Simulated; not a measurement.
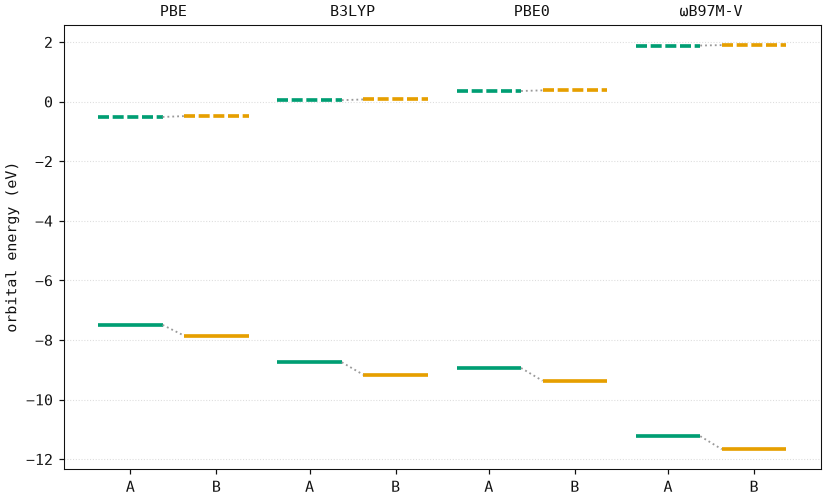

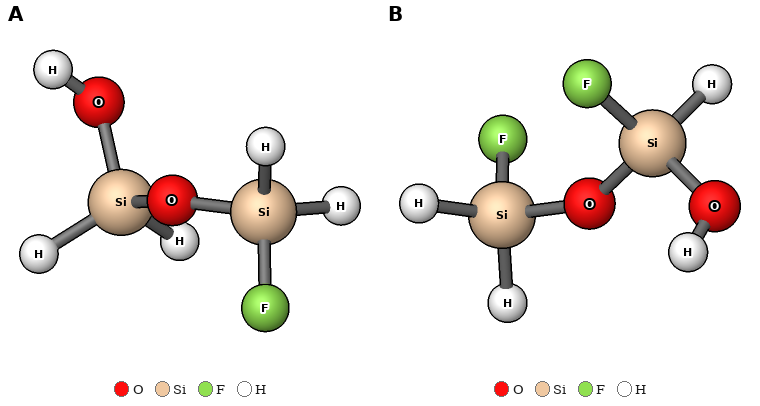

One change: A, Si₂H₅O₂F (SMILES O[SiH2]O[SiH2]F), becomes B, Si₂H₄O₂F₂ (SMILES O[Si@H](F)O[SiH2]F). H on Si is replaced by F. HOMO (solid) and LUMO (dashed) computed in def2-TZVPP at PBE0-D4/def2-TZVP geometries, both minima by their frequencies, gas phase. Empty levels above zero depend strongly on the basis.

> What does the change do to HOMO and LUMO?

PBE: the HOMO falls by 0.36 eV, the LUMO rises by 0.03 eV, and the separation goes from 6.98 to 7.37 eV. B3LYP: the HOMO falls by 0.42 eV, the LUMO rises by 0.02 eV, and the separation goes from 8.80 to 9.24 eV. PBE0: the HOMO falls by 0.43 eV, the LUMO rises by 0.02 eV, and the separation goes from 9.30 to 9.75 eV. ωB97M-V: the HOMO falls by 0.44 eV, the LUMO hardly moves, and the separation goes from 13.11 to 13.57 eV.

> Do the functionals agree on the effect?

They agree on the direction for both levels; the HOMO shift lies between −0.44 and −0.36 eV and the LUMO shift between 0.01 and 0.03 eV, while the separations themselves differ by up to 6.2 eV between functionals.

Caveats: one conformer of each flexible molecule.
